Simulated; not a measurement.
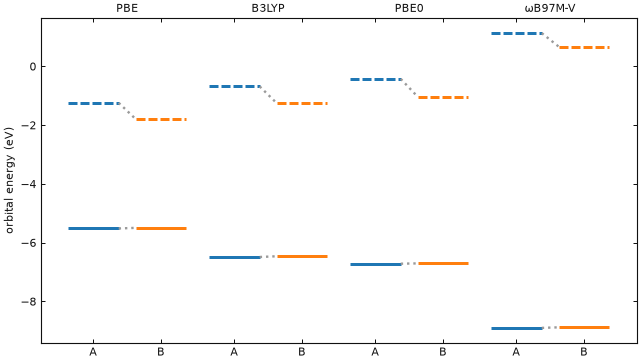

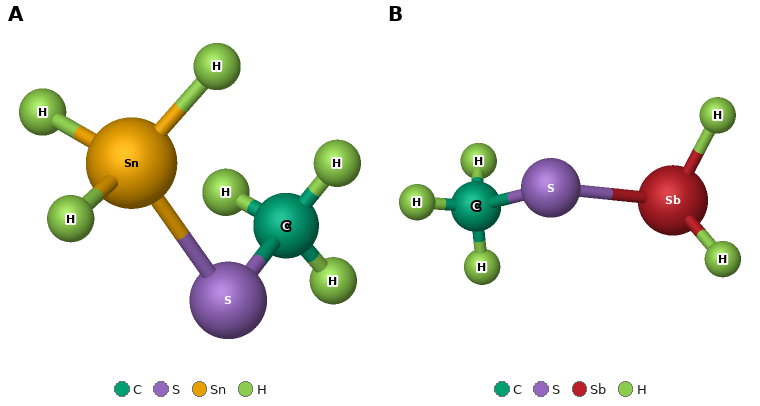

One change: A, CH₆SSn (SMILES C[S][SnH3]), becomes B, CH₅SSb (SMILES C[S][SbH2]). SnH₃ on S is replaced by SbH₂. HOMO (solid) and LUMO (dashed) computed in def2-TZVPP at PBE0-D4/def2-TZVP geometries, both minima by their frequencies, gas phase. Empty levels above zero depend strongly on the basis.

What does the change do to HOMO and LUMO?

PBE: the HOMO rises by 0.02 eV, the LUMO falls by 0.55 eV, and the separation goes from 4.27 to 3.71 eV. B3LYP: the HOMO rises by 0.02 eV, the LUMO falls by 0.57 eV, and the separation goes from 5.80 to 5.21 eV. PBE0: the HOMO hardly moves, the LUMO falls by 0.61 eV, and the separation goes from 6.29 to 5.67 eV. ωB97M-V: the HOMO rises by 0.02 eV, the LUMO falls by 0.46 eV, and the separation goes from 10.03 to 9.55 eV.

Do the functionals agree on the effect?

They agree on the direction for both levels; the HOMO shift lies between 0.01 and 0.02 eV and the LUMO shift between −0.61 and −0.46 eV, while the separations themselves differ by up to 5.8 eV between functionals.

Caveats: core potentials past krypton; spin-orbit coupling is left out, and with Sn and Sb it can shift these values.
